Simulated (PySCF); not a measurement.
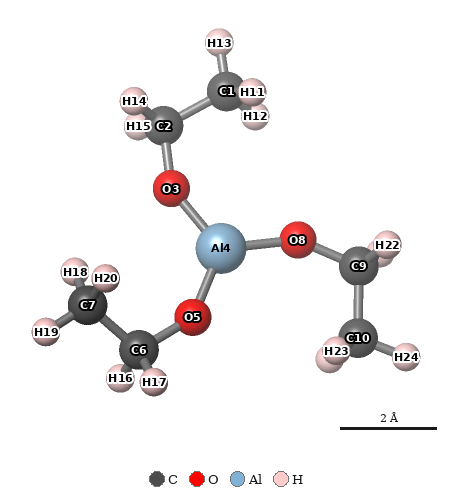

Fig. 1: The starting structure (ball-and-stick view, seen at a tilt; atoms are numbered from 1 in the order of the input). Sticks mark near contacts.

C₆H₁₅AlO₃: geometry relaxation

C₆H₁₅AlO₃ (aluminum triethanolate), computed with PBE0-D3(BJ)/ma-def2-SVP geometry optimisation, gas phase (PySCF 2.14.0).

### Output
```
step   0  E = -704.87929238  max force = 0.016995
step   1  E = -704.88284093  max force = 0.005467
step   2  E = -704.88301311  max force = 0.000481
step   3  E = -704.88303341  max force = 0.000331
step   4  E = -704.88306106  max force = 0.000872
step   5  E = -704.88315215  max force = 0.001220
step   6  E = -704.88322020  max force = 0.001206
step   7  E = -704.88333076  max force = 0.001002
step   8  E = -704.88350153  max force = 0.000610
step   9  E = -704.88374775  max force = 0.000779
step  10  E = -704.88378040  max force = 0.000342
step  11  E = -704.88381451  max force = 0.000238
step  12  E = -704.88387448  max force = 0.000757
step  13  E = -704.88390563  max force = 0.000799
step  14  E = -704.88395649  max force = 0.000719
step  15  E = -704.88393696  max force = 0.000310
step  16  E = -704.88395452  max force = 0.000209
optimisation converged
```

### Trajectory as extended XYZ (Å, eV, eV/Å), 4 of the 17 frames kept, from step=0 to step=16
```
25
Properties=species:S:1:pos:R:3:forces:R:3 step=0 energy=-19180.74252
C     3.2211   -0.4742   -0.8732   -0.4683  -0.5129   0.3667
C     2.4355   -1.5917   -0.2029   -0.2731   0.5127  -0.1372
O     1.1190   -1.2174    0.0759    0.5854  -0.7131  -0.0299
Al   -0.0076    0.0032    0.1431    0.0403  -0.0108   0.0683
O    -1.5592   -0.3375    0.6333   -0.8549  -0.1493   0.2298
C    -2.4544   -1.3458    0.9990    0.4654  -0.0201  -0.4010
C    -2.0387   -2.7103    0.4693   -0.1534   0.7350   0.2759
O     0.4300    1.5589   -0.2316    0.2779   0.8739  -0.2485
C     0.0888    2.9085   -0.3365   -0.2569  -0.4449   0.3016
C    -1.2505    3.2213    0.3149    0.6799  -0.2547  -0.3336
H     2.7180   -0.1871   -1.7945   -0.0699   0.1884  -0.4120
H     3.2492    0.3909   -0.2128    0.1008   0.3792   0.1514
H     4.2359   -0.7955   -1.0963    0.4317  -0.0837  -0.1219
H     2.4055   -2.4778   -0.8546    0.0948  -0.1809  -0.0109
H     2.9240   -1.8691    0.7414    0.1233  -0.1973   0.1309
H    -2.5178   -1.3755    2.0948   -0.1583  -0.0092   0.2382
H    -3.4415   -1.0768    0.5966   -0.2311   0.0175   0.0990
H    -1.0401   -2.9474    0.8273    0.4068  -0.2264   0.1255
H    -2.7374   -3.4733    0.8014   -0.2823  -0.4033   0.0988
H    -2.0178   -2.6894   -0.6183    0.0048  -0.1013  -0.4580
H     0.8855    3.4948    0.1442    0.1212   0.1843  -0.0312
H     0.0597    3.1767   -1.4013    0.0566   0.1599  -0.1995
H    -2.0321    2.6320   -0.1591   -0.4039  -0.1676  -0.1477
H    -1.4831    4.2787    0.2190   -0.1595   0.4585  -0.0049
H    -1.2139    2.9520    1.3684   -0.0774  -0.0340   0.4503
25
Properties=species:S:1:pos:R:3:forces:R:3 step=5 energy=-19180.84755
C     3.1812   -0.4897   -0.9586   -0.0228  -0.0173   0.0294
C     2.4657   -1.5901   -0.1985   -0.0179   0.0200  -0.0244
O     1.1372   -1.2930    0.1122    0.0512  -0.0094  -0.0028
Al    0.0541    0.0021    0.2052    0.0043   0.0044  -0.0048
O    -1.5480   -0.2711    0.6719   -0.0360  -0.0247   0.0126
C    -2.3988   -1.3007    1.0770    0.0180  -0.0035  -0.0182
C    -2.1386   -2.6152    0.3662   -0.0104   0.0418   0.0261
O     0.5685    1.5688   -0.1646   -0.0128   0.0627  -0.0127
C     0.1013    2.8773   -0.3032   -0.0202  -0.0187   0.0271
C    -1.2317    3.1297    0.3758    0.0306  -0.0404  -0.0208
H     2.6842   -0.2806   -1.9183   -0.0173  -0.0065  -0.0180
H     3.1986    0.4469   -0.3819   -0.0027   0.0153   0.0106
H     4.2198   -0.7847   -1.1712    0.0318  -0.0111  -0.0077
H     2.4805   -2.5224   -0.7921    0.0019  -0.0096   0.0043
H     3.0123   -1.8083    0.7381    0.0034  -0.0042   0.0114
H    -2.3055   -1.4466    2.1701   -0.0057  -0.0067   0.0080
H    -3.4386   -0.9753    0.8942   -0.0137  -0.0035   0.0024
H    -1.1138   -2.9688    0.5541    0.0252  -0.0026   0.0003
H    -2.8416   -3.3864    0.7160   -0.0147  -0.0288   0.0061
H    -2.2689   -2.5071   -0.7217   -0.0037   0.0125  -0.0229
H     0.8646    3.5625    0.1084    0.0114   0.0018  -0.0037
H     0.0181    3.1157   -1.3803    0.0047  -0.0002  -0.0096
H    -2.0095    2.4589   -0.0184   -0.0185  -0.0039  -0.0111
H    -1.5554    4.1688    0.2139   -0.0006   0.0359  -0.0037
H    -1.1650    2.9582    1.4609    0.0144  -0.0033   0.0223
25
Properties=species:S:1:pos:R:3:forces:R:3 step=11 energy=-19180.86558
C     2.9812   -0.9735   -1.2060   -0.0083  -0.0098  -0.0002
C     2.4580   -1.6629    0.0393   -0.0016  -0.0007  -0.0006
O     1.1304   -1.3404    0.3312   -0.0014  -0.0023  -0.0097
Al    0.1013    0.0040    0.3354   -0.0011  -0.0010  -0.0072
O    -1.5151   -0.2098    0.8083   -0.0032   0.0024   0.0027
C    -2.3103   -1.3180    1.1219    0.0095  -0.0041  -0.0076
C    -2.6300   -2.1555   -0.1007   -0.0028   0.0117   0.0010
O     0.6788    1.5274   -0.1170    0.0024   0.0088   0.0122
C     0.2504    2.8472   -0.2767    0.0065  -0.0042  -0.0002
C    -0.7833    3.2723    0.7472   -0.0022  -0.0001  -0.0041
H     2.3836   -1.2525   -2.0884   -0.0014  -0.0035   0.0001
H     2.9401    0.1214   -1.0965   -0.0011   0.0047   0.0047
H     4.0259   -1.2630   -1.3998    0.0047   0.0030  -0.0015
H     2.5238   -2.7590   -0.0830    0.0024   0.0001   0.0004
H     3.1016   -1.4059    0.9022    0.0037   0.0016   0.0036
H    -1.8148   -1.9496    1.8837   -0.0031   0.0002  -0.0005
H    -3.2460   -0.9479    1.5770   -0.0047   0.0029   0.0002
H    -1.7092   -2.5699   -0.5423    0.0002  -0.0037   0.0056
H    -3.2887   -2.9985    0.1607    0.0019  -0.0047   0.0035
H    -3.1391   -1.5473   -0.8643   -0.0017  -0.0012  -0.0036
H     1.1362    3.5044   -0.2113    0.0006   0.0026  -0.0006
H    -0.1608    2.9792   -1.2957   -0.0032   0.0012  -0.0021
H    -1.6813    2.6380    0.6875   -0.0027  -0.0040   0.0016
H    -1.0858    4.3180    0.5797   -0.0027   0.0008   0.0015
H    -0.3795    3.1961    1.7693    0.0089  -0.0004   0.0008
25
Properties=species:S:1:pos:R:3:forces:R:3 step=16 energy=-19180.86939
C     2.7939   -1.1851   -1.4325    0.0047   0.0108   0.0003
C     2.3441   -1.7160   -0.0856    0.0005  -0.0002  -0.0050
O     1.0218   -1.3760    0.2151   -0.0011  -0.0035   0.0078
Al    0.0599    0.0183    0.2599    0.0014   0.0021   0.0060
O    -1.5728   -0.1087    0.7005   -0.0008   0.0027  -0.0068
C    -2.4621   -1.1401    1.0194    0.0003  -0.0017   0.0022
C    -2.6520   -2.1188   -0.1225   -0.0013  -0.0062  -0.0026
O     0.7308    1.5273   -0.1177   -0.0016  -0.0007  -0.0057
C     0.3413    2.8695   -0.1456    0.0020   0.0027   0.0033
C    -0.3891    3.2975    1.1121   -0.0015  -0.0010   0.0023
H     2.1610   -1.5841   -2.2410    0.0014  -0.0008   0.0013
H     2.7350   -0.0851   -1.4556    0.0007  -0.0026  -0.0037
H     3.8357   -1.4758   -1.6406   -0.0036  -0.0056   0.0006
H     2.4252   -2.8176   -0.0692   -0.0015   0.0012   0.0014
H     3.0212   -1.3397    0.7051   -0.0013  -0.0007   0.0003
H    -2.1122   -1.6846    1.9173   -0.0011   0.0005   0.0009
H    -3.4317   -0.6831    1.2862    0.0020  -0.0006  -0.0006
H    -1.6978   -2.6050   -0.3821    0.0017   0.0003   0.0023
H    -3.3693   -2.9076    0.1543   -0.0015   0.0039  -0.0033
H    -3.0372   -1.6055   -1.0175    0.0011   0.0000   0.0017
H     1.2489    3.4846   -0.2808   -0.0014  -0.0013  -0.0012
H    -0.2992    3.0573   -1.0285   -0.0006  -0.0018   0.0002
H    -1.3123    2.7114    1.2468    0.0030   0.0004   0.0019
H    -0.6633    4.3631    1.0619    0.0000  -0.0017  -0.0026
H     0.2464    3.1522    2.0002   -0.0012   0.0038  -0.0012
```

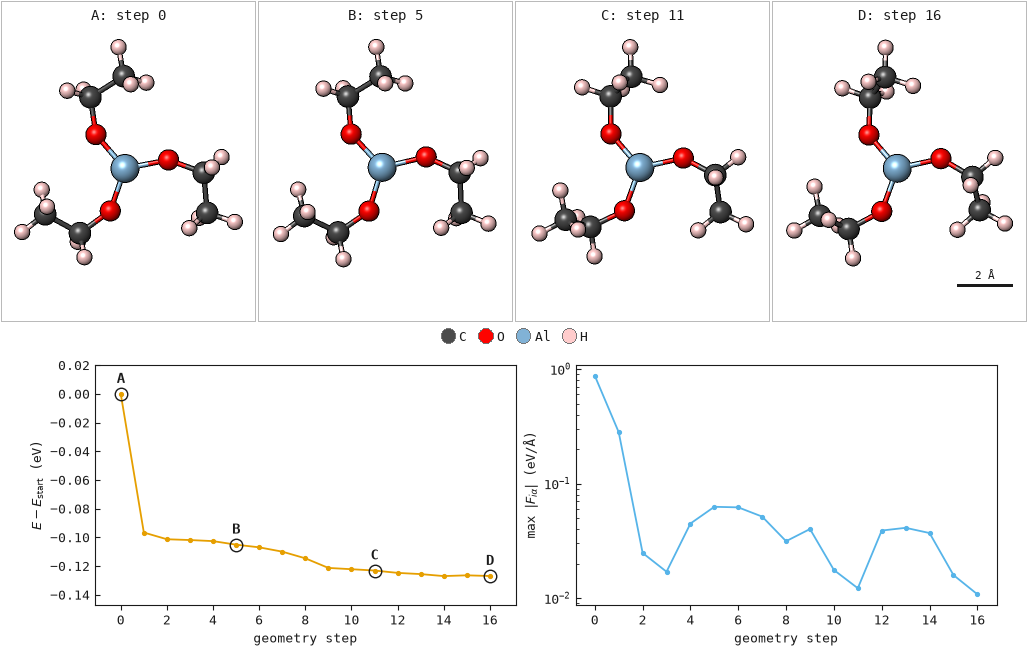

Fig. 2: Frames of the relaxation (ball-and-stick view, seen on its broad side) above the curves, on which the letters mark them (steps are counted from 0).

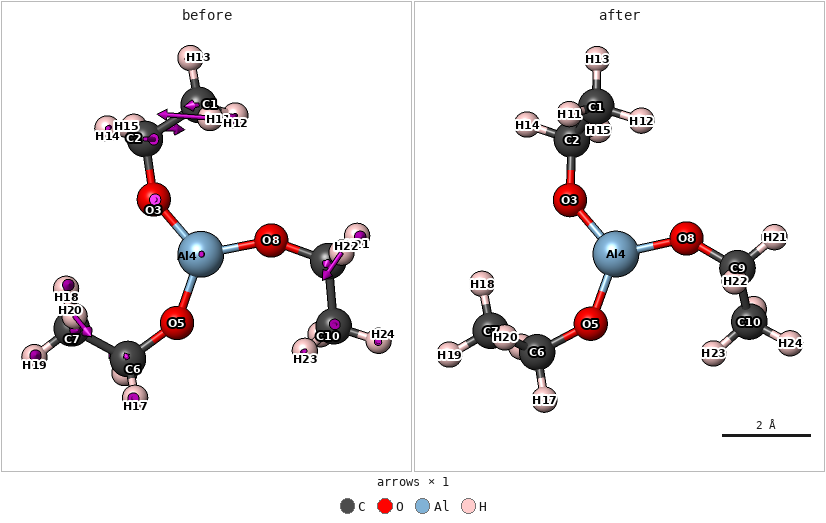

Fig. 3: Before (left) and after (right) the relaxation, at one scale (ball-and-stick view, seen on its broad side). The pink arrows give the displacements, at true length. After 16 geometry steps the energy has fallen by 0.127 eV. The largest force component goes from 0.87 to 0.011 eV/Å. H14 moves most after the best rigid fit: 1.47 Å. By element the largest moves are H 1.47 Å, C 0.67 Å, O 0.43 Å, Al 0.13 Å. Distances before and after: Al4–O8 1.659 → 1.694 Å, Al4–O5 1.663 → 1.696 Å, C10–H23 1.088 → 1.102 Å, C2–H15 1.099 → 1.107 Å. Among the angles that change: Al4–O8–C9 149.2° → 138.5°, C2–O3–Al4 147.5° → 138.0°, Al4–O5–C6 145.4° → 136.6°. (Atoms are counted from 1 in the order of the input.)

This output came from the following input.

### The input
```
{"job": {"xc": "PBE0", "basis": "ma-def2-SVP", "d3": "d3bj", "grid": 1, "kind": "geom"}, "charge": 0, "multiplicity": 1}
C      3.221082    -0.474224    -0.873232
C      2.435455    -1.591656    -0.202925
O      1.118984    -1.217407     0.075897
Al    -0.007578     0.003250     0.143053
O     -1.559204    -0.337513     0.633318
C     -2.454417    -1.345826     0.999014
C     -2.038709    -2.710316     0.469295
O      0.429960     1.558895    -0.231652
C      0.088792     2.908536    -0.336490
C     -1.250518     3.221282     0.314873
H      2.718007    -0.187058    -1.794511
H      3.249234     0.390923    -0.212803
H      4.235935    -0.795476    -1.096287
H      2.405547    -2.477758    -0.854581
H      2.923998    -1.869100     0.741434
H     -2.517756    -1.375470     2.094814
H     -3.441527    -1.076830     0.596592
H     -1.040058    -2.947431     0.827277
H     -2.737382    -3.473350     0.801380
H     -2.017820    -2.689397    -0.618325
H      0.885518     3.494832     0.144202
H      0.059697     3.176699    -1.401273
H     -2.032121     2.631975    -0.159089
H     -1.483115     4.278676     0.219001
H     -1.213874     2.952033     1.368377
```

The first line tells a small driver script what to run in PySCF; the rest is the geometry in Å.

Launch command:
```bash
OMP_NUM_THREADS=1 python <driver script> task.json out
```

### Summary

- outcome: converged
- total energy: −704.883955 hartree
- dipole moment: 0.09 D
- point group: C1
- hardware: 1 CPU thread, shared host
- wall time: 19 min
- peak memory: 1.6 GiB

Hardware: one thread of Arm Neoverse N1. The machine was shared with other jobs.
